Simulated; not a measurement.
# Band structure of Sc₂CCl₂

A single layer of Sc₂CCl₂ with a hexagonal cell, 5.8 Å from its lowest to its highest nuclei, a = 3.413 Å in the plane. The plot shows bands calculated with the PBE functional (a plane-wave cutoff of 420 eV and 6 × 6 × 1 k-points). Dots are the computed points. Zero is the top of the valence band.

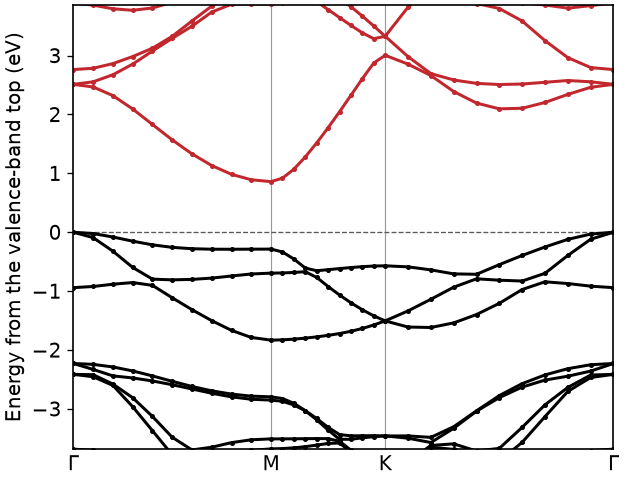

On the lines shown, the highest filled state is at Γ, the lowest empty one at M. That makes an indirect gap of 0.86 eV. Vertical transitions start at 1.15 eV, at M. The uppermost set of filled bands, three in number, spans 1.8 eV on these lines. Gaps from PBE tend to fall short of measured ones, often by a third or more.

```
point  highest filled (eV)  lowest empty (eV)  difference (eV)
    Γ                 0.00               2.51             2.51
    M                −0.29               0.86             1.15
    K                −0.57               3.00             3.58
```

Cost of the run (SCF and bands, PBE, Sc2CCl2, 5 atoms, k-mesh 6×6×1, cutoff 420 eV): 3.1 s of wall time on 4 threads of Arm Neoverse V1, shared host.
